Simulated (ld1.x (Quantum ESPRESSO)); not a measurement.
# Ho: generating and testing an ultrasoft potential

Do these settings give a usable potential? It is generated, then checked for transferability, scattering, ghosts and hardness.

Method: ld1.x (Quantum ESPRESSO) 7.5, PBEsol, scalar-relativistic.

15 further runs of the same task are left out: 6 that didn't finish, 9 set aside as unsound or not needed.

## (1) Starting point

Typed settings, in words:

```json
{"element": "holmium (Ho, Z = 67)", "type": "ultrasoft", "frozen core": "[Kr] 4d10", "valence charge": "21", "reference configuration": "4f11 5s2 5p6 5d0 6s2 6p0", "partial waves": "5s (bound): rcut 2.25, rcutus 2.50 bohr; 6s (bound): rcut 2.25, rcutus 2.50 bohr; 5p (bound): rcut 2.20, rcutus 2.80 bohr; 6p (bound, empty): rcut 2.20, rcutus 2.80 bohr; 5d (bound, empty): rcut 2.10, rcutus 2.55 bohr; 5d channel at 0.75 Ry: rcut 2.10, rcutus 2.55 bohr; 4f (bound): rcut 0.80, rcutus 0.95 bohr; 4f channel at 0.7 Ry: rcut 0.80, rcutus 0.95 bohr", "local potential": "all-electron potential smoothed inside 1.15 bohr (lloc = -1)", "core correction": "not asked for", "augmentation charge": "built from norm-conserving waves at rcut, not smoothed further"}
```

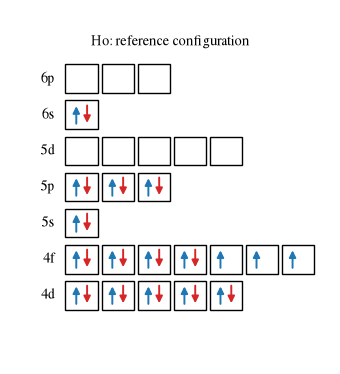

The outer shells as boxes. The arrows follow Hund's rule for the drawing; the calculation itself is spin-unpolarised.

An earlier all-electron run gives the scale for the radii.

All-electron outer shells of the reference configuration (PBEsol, scalar-relativistic, ld1.x):

```
shell  level (eV)  outermost node (bohr)  outermost maximum (bohr)
   4p     -302.67                   0.27                      0.51
   4d     -159.03                   0.25                      0.53
   5s      -50.42                   0.61                      1.13
   5p      -25.90                   0.66                      1.29
   6s       -3.81                   1.54                      3.43
   4f       -3.19                      –                      0.53
   6p       -1.13                   1.90                      4.75
   5d       -1.06                   0.75                      2.11
```

## (2) Generating the potential

File Ho.in:

```
 &input
   title='Ho', zed=67., rel=1, dft='PBESOL', iswitch=3,
   config='[Xe] 4f11 5d0 6s2 6p0',
   nld=4, rlderiv=3.05, eminld=-6.0, emaxld=5.0, deld=0.02
 /
 &inputp
   pseudotype=3, tm=.true., lloc=-1, rcloc=1.15,
   nlcc=.false.,
   file_pseudopw='Ho.UPF', file_wfcaegen='ae.wfc', file_wfcncgen='nc.wfc', file_beta='beta', file_chi='chi', file_wfcusgen='us.wfc'
 /
8
5S  1  0   2.00   0.00  2.25  2.50  0.0
6S  2  0   2.00   0.00  2.25  2.50  0.0
5P  2  1   6.00   0.00  2.20  2.80  0.0
6P  3  1   0.00   0.00  2.20  2.80  0.0
5D  3  2   0.00   0.00  2.10  2.55  0.0
5D  3  2   0.00   0.75  2.10  2.55  0.0
4F  4  3  11.00   0.00  0.80  0.95  0.0
4F  4  3   0.00   0.70  0.80  0.95  0.0
 &test
   configts(1)='4f11 5s2 5p6 5d0 6s2 6p0'
 /
```

On the command line:

```sh
ld1.x < Ho.in > Ho.out
```

Output in Ho.out (without the banner and most projector matrices):

```text
     Program LD1 v.7.5
     --------------------------- All-electron run ----------------------------

     Ho
     scalar relativistic calculation

     atomic number is 67.00
     dft =PBESOL   lsd =0 sic =0 latt =0  beta=0.20 tr2=1.0E-14
     Exchange-correlation= PBESOL
                           (   1   4  10   8   0   0   0)
     mesh =1265 r(mesh) =  99.01857 a.u. xmin = -7.00 dx = 0.01250
     1 Ry =  13.60569312 eV, c = 137.03599908

     n l     nl                  e(Ry)          e(Ha)          e(eV)
     1 0     1S 1( 2.00)     -4077.6071     -2038.8036    -55478.6712
     2 0     2S 1( 2.00)      -682.0641      -341.0320     -9279.9548
     2 1     2P 1( 6.00)      -604.2869      -302.1434     -8221.7421
     3 0     3S 1( 2.00)      -152.3181       -76.1590     -2072.3932
     3 1     3P 1( 6.00)      -128.5556       -64.2778     -1749.0882
     4 0     4S 1( 2.00)       -30.0656       -15.0328      -409.0635
     4 1     4P 1( 6.00)       -22.2458       -11.1229      -302.6697
     3 2     3D 1(10.00)       -98.4044       -49.2022     -1338.8605
     5 0     5S 1( 2.00)        -3.7056        -1.8528       -50.4178
     5 1     5P 1( 6.00)        -1.9033        -0.9517       -25.8962
     4 2     4D 1(10.00)       -11.6885        -5.8443      -159.0303
     4 3     4F 1(11.00)        -0.2342        -0.1171        -3.1868
     5 2     5D 1( 0.00)        -0.0778        -0.0389        -1.0587
     6 0     6S 1( 2.00)        -0.2797        -0.1399        -3.8059
     6 1     6P 1( 0.00)        -0.0828        -0.0414        -1.1269

     final scf error:  9.6E-15 reached in  30 iterations

     Etot =  -25224.498643 Ry,  -12612.249321 Ha, -343196.787715 eV

     Ekin =   27281.050654 Ry,   13640.525327 Ha,  371177.603276 eV
     Encl =  -61828.697018 Ry,  -30914.348509 Ha, -841222.277822 eV
     Eh   =    9855.420429 Ry,    4927.710215 Ha,  134089.825957 eV
     Exc  =    -532.272708 Ry,    -266.136354 Ha,   -7241.939126 eV

     normalization and overlap integrals

     s(1S/1S) =  1.000000  <r> =   0.0207  <r2> =    0.0006  r(max) =   0.0132
     s(2S/2S) =  1.000000  <r> =   0.0881  <r2> =    0.0092  r(max) =   0.0749
     s(2P/2P) =  1.000000  <r> =   0.0781  <r2> =    0.0074  r(max) =   0.0605
     s(3S/3S) =  1.000000  <r> =   0.2299  <r2> =    0.0604  r(max) =   0.2113
     s(3P/3P) =  1.000000  <r> =   0.2289  <r2> =    0.0607  r(max) =   0.2086
     s(4S/4S) =  1.000000  <r> =   0.5189  <r2> =    0.3040  r(max) =   0.4821
     s(4P/4P) =  1.000000  <r> =   0.5503  <r2> =    0.3446  r(max) =   0.5068
     s(3D/3D) =  1.000000  <r> =   0.2079  <r2> =    0.0507  r(max) =   0.1687
     s(5S/5S) =  1.000000  <r> =   1.2765  <r2> =    1.8369  r(max) =   1.1278
     s(5P/5P) =  1.000000  <r> =   1.5214  <r2> =    2.6431  r(max) =   1.2941
     s(4D/4D) =  1.000000  <r> =   0.5966  <r2> =    0.4134  r(max) =   0.5261
     s(4F/4F) =  1.000001  <r> =   0.8560  <r2> =    1.0308  r(max) =   0.5261
     s(5D/5D) =  1.000000  <r> =   3.5465  <r2> =   16.4025  r(max) =   2.1071
     s(6S/6S) =  1.000000  <r> =   4.0473  <r2> =   18.6789  r(max) =   3.4308
     s(6P/6P) =  1.000000  <r> =   5.8534  <r2> =   39.7455  r(max) =   4.7484

     ------------------------ End of All-electron run ------------------------

     --------------------- Generating US pseudopotential ---------------------

      Generating local potential from pseudized AE potential:
      Matching radius rcloc =   1.1500

      Local pseudo, rcloc= 1.156 Estimated cut-off energy=    18.61 Ry

      Wfc   5S  rcut= 2.271  Using Troullier-Martins method
      Wfc-us  5S rcutus= 2.510  Estimated cut-off energy=     9.16 Ry

      Wfc   6S  rcut= 2.271  Using Troullier-Martins method
      Wfc-us  6S rcutus= 2.510  Estimated cut-off energy=    18.68 Ry

      Wfc   5P  rcut= 2.215  Using Troullier-Martins method
      Wfc-us  5P rcutus= 2.774  Estimated cut-off energy=    11.31 Ry

      Wfc   6P  rcut= 2.215  Using Troullier-Martins method
      Wfc-us  6P rcutus= 2.774  Estimated cut-off energy=    21.24 Ry

      Wfc   5D  rcut= 2.107  Using Troullier-Martins method
      Wfc-us  5D rcutus= 2.574  Estimated cut-off energy=    16.92 Ry

      Wfc   5D  rcut= 2.107  Using Troullier-Martins method
      Wfc-us  5D rcutus= 2.574  Estimated cut-off energy=    20.64 Ry

      Wfc   4F  rcut= 0.795  Using Troullier-Martins method
      Wfc-us  4F rcutus= 0.947  Estimated cut-off energy=   174.93 Ry

      Wfc   4F  rcut= 0.795  Using Troullier-Martins method
      Wfc-us  4F rcutus= 0.947  Estimated cut-off energy=   180.69 Ry

     ------------------- End of pseudopotential generation -------------------

     [... the all-electron block is printed once more ...]


     Computing logarithmic derivative in   3.04675

       Warning: n=1, l=0 expected 0 nodes, found 1
       Setting wfc to zero for this iteration
       (This warning will only be printed once per wavefunction)

       Warning: n=2, l=1 expected 0 nodes, found 1
       Setting wfc to zero for this iteration
       (This warning will only be printed once per wavefunction)

     Message from routine run_pseudo:
     Warning: convergence not achieved

       Warning: n=3, l=1 expected 1 nodes, found 2
       Setting wfc to zero for this iteration
       (This warning will only be printed once per wavefunction)

       Zero norm: self consistency problem; state:  6 (l=  1, j=0.0)
     Computing logarithmic derivative in   3.04675
     Computing the partial wave expansion
     R is outside the sphere for l=    0 j= 0.00
     R is outside the sphere for l=    0 j= 0.00
     R is outside the sphere for l=    1 j= 0.00
     R is outside the sphere for l=    1 j= 0.00
     R is outside the sphere for l=    2 j= 0.00
     R is outside the sphere for l=    2 j= 0.00
     R is outside the sphere for l=    3 j= 0.00
     R is outside the sphere for l=    3 j= 0.00

     ---------------------- Testing the pseudopotential ----------------------

     Ho
     scalar relativistic calculation

     atomic number is 67.00   valence charge is 21.00
     dft =PBESOL   lsd =0 sic =0 latt =0  beta=0.20 tr2=1.0E-14
     mesh =1265 r(mesh) =  99.01857 xmin = -7.00 dx = 0.01250

     n l     nl             e AE (Ry)        e PS (Ry)    De AE-PS (Ry)
     4 3     4F   1(11.00)       -0.23422       -0.40069        0.16647  !
     1 0     5S   1( 2.00)       -3.70564       -3.87397        0.16833  !
     2 1     5P   1( 6.00)       -1.90334       -2.06646        0.16313  !
     3 2     5D   1( 0.00)       -0.07781       -0.10115        0.02334  !
     2 0     6S   1( 2.00)       -0.27972       -0.24236       -0.03736  !
     3 1     6P   1( 0.00)       -0.08283       -0.08283        0.00000

     eps = 1.6E-12  iter =201

     Etot =  -25224.498643 Ry,  -12612.249321 Ha, -343196.787715 eV
     Etotps =  -339.332230 Ry,    -169.666115 Ha,   -4616.850193 eV

     Ekin =     183.483108 Ry,      91.741554 Ha,    2496.414862 eV
     Encl =    -900.078942 Ry,    -450.039471 Ha,  -12246.197867 eV
     Ehrt =     324.517954 Ry,     162.258977 Ha,    4415.291699 eV
     Ecxc =     -32.904377 Ry,     -16.452188 Ha,    -447.686852 eV
     Epseu=      85.650026 Ry,      42.825013 Ha,    1165.327966 eV

     ---------------------- End of pseudopotential test ----------------------
```

It took 4 s on 1 thread of Neoverse-V2, shared host. (Generation and the later configuration tests together.)

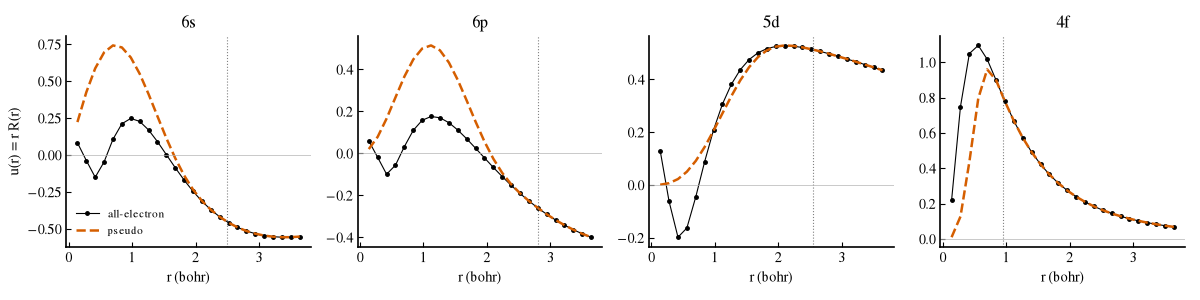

All-electron and pseudo partial waves (6s, 6p, 5d, 4f), with the matching radii dotted. The curves join 26 sampled radii, too few to resolve the innermost nodes.

(Part 1 of 2 ends here.)
